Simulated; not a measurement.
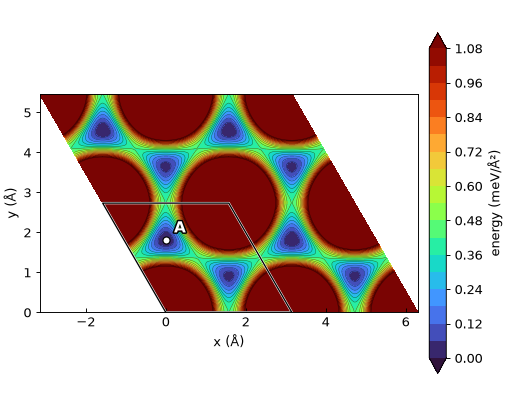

A bilayer of two SiCF₂ sheets of the chair type, the upper one turned by 180 degrees about the normal (8 atoms in the cell). The upper layer of a bilayer is slid over the lower one; relaxed at each slide: nothing; the origin of the map has F8 above F3; the distance between the facing planes is held at 2.47 Å. Places are given modulo a cell vector. The map is drawn in real space over the plane of the slide. Grid: 6 × 6 points; 10 points were computed and 26 follow by symmetry. All energies are given in meV/Å² relative to the lowest grid point. At a held distance the lowest stacking need not be the one that binds best once the distance relaxes. Method: DFT PBE+D3(BJ), scalar-relativistic, plane waves, PAW. Settings: cutoff 420 eV, k-mesh 9×9×1, gaussian smearing 0.05 eV, no spin polarisation.

In the figure: filled contours, the outline of one cell of the 2 × 2 shown, one colour for all values above the top of the scale, the point A. Between grid points the surface is interpolated.

**Find the lowest pass out of the well at A.**

The easiest path leads from the well at (2/6, 4/6) of the cell vectors to a well of about the same depth at (4/6, 2/6) of the cell vectors. Its highest point lies about 0.42 meV/Å² above the bottom of the first well on the interpolated surface, at (3/6, 0/6) of the cell vectors. This is the barrier on the constrained surface; relaxing the other coordinates would change it.

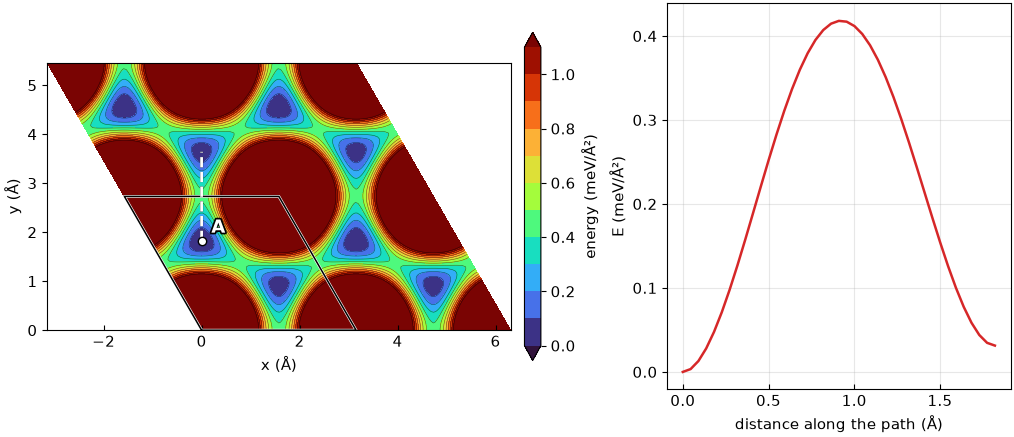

Drawn: filled contours, a line along the lowest path, the outline of one cell of the 2 × 2 shown, one colour for all values above the top of the scale, the energy along the path at the right. Between grid points the surface is interpolated.

Time and hardware: the run behind this (8 atoms in its input) took 2.6 min of wall time on one thread of Arm Neoverse V2. Launch command: `dft run input.yaml --threads 1 --pin off --max-ram 3072MiB --backend cpu --events-out ev --progress --plain --runs-dir out`. The host was shared with other jobs. The program was a development build.
